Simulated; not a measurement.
# Electron bands of 1T-SbTeI monolayer

1T-SbTeI monolayer; a = 4.241 Å in the plane. The plot shows bands computed with PBE (a plane-wave cutoff of 420 eV and 12 × 12 × 1 k-points). Zero is the top of the valence band.

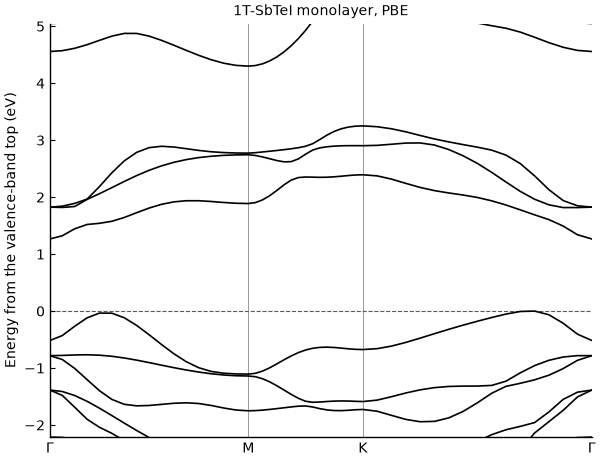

## Exercises

1. Where on the path does the valence band peak?
2. Where is the bottom of the conduction band?
3. Is the gap on this path direct, and how large is it?

## Answers

1. Between Γ and K (about 25 % of the way from Γ).
2. At Γ.
3. Indirect, 1.27 eV; the smallest vertical gap is 1.58 eV.

Gaps from PBE tend to fall short of measured ones, often by a third or more. Spin–orbit coupling is left out.

Measured cost: 29 s on 4 threads of Intel Xeon Platinum 8259CL at 2.50GHz (Skylake/Cascade Lake), shared host (SCF, bands and DOS, PBE-D3(BJ), SbTeI, 3 atoms, k-mesh 12×12×1, cutoff 420 eV).
